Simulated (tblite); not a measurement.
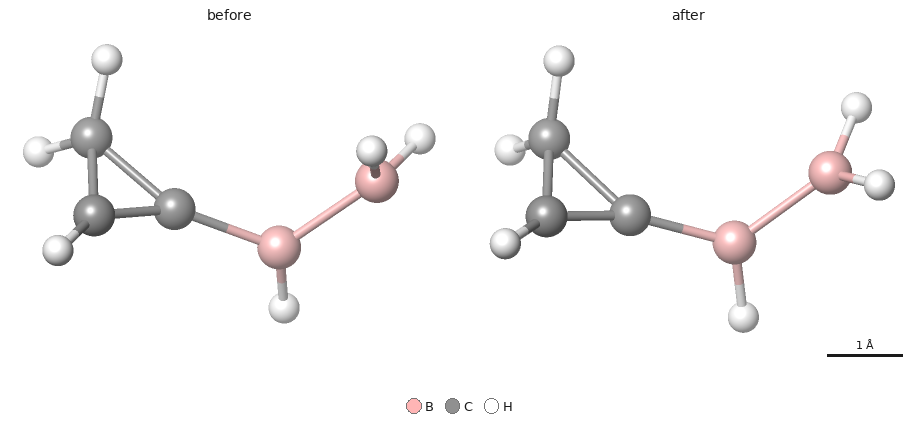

The structure of C3H6B2 before (left) and after (right) a relaxation, at one scale.

Style: ball-and-stick. Shown at a tilt.

Theory: tblite 0.8.0, GFN2-xTB geometry optimisation, gas phase. 

Summarise the run.

Answer. Over 53 geometry steps the energy falls by 0.492 eV. An H atom moves most after the best rigid fit: 0.83 Å. By element the largest moves are H 0.83 Å, B 0.15 Å, C 0.12 Å. Among the contacts that change: B–C 1.555 → 1.505 Å, C–C 1.497 → 1.538 Å, C–H 1.094 → 1.061 Å, B–B 1.661 → 1.630 Å. Bond angles that change, for instance: B–C–C 150.0° → 159.1°, B–B–H 114.4° → 122.6°, H–B–H 122.8° → 114.9°.

Run time: the GFN2-xTB geometry optimisation behind this (11 atoms in its input) took 0.3 s on one thread of Arm Neoverse N1, with a peak memory of 0.18 GiB. The host was shared with other jobs.
